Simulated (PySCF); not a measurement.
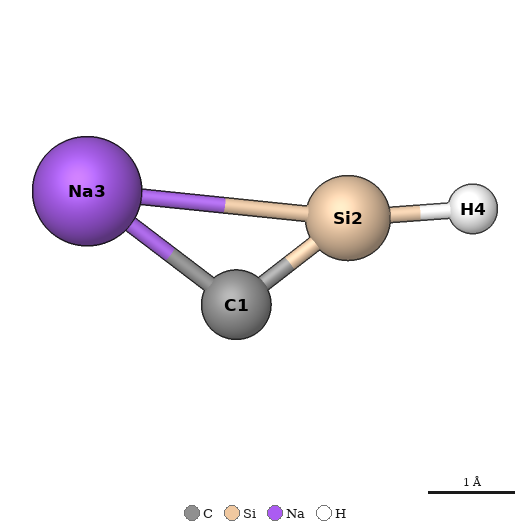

The view is orthographic, and the bar gives the scale. The geometry was computed by an optimisation with PBE0-D4/def2-TZVP. No frequency run is at hand to confirm it as a minimum.

Give an XYZ file in the frame of the picture: x to the right, y up, z towards the viewer, origin at the mean of the atomic positions.

```xyz
4
CHNaSi
C   -0.58  -0.87   0.08
Si   0.73   0.15  -0.13
Na  -2.34   0.46   0.48
H    2.20   0.26  -0.42
```

Time and hardware: the PBE0-D4/def2-TZVP run behind this (4 atoms in its input) needed 28 s of wall time on 2 threads of Arm Neoverse V1. The host was shared with other jobs, which can slow a run.
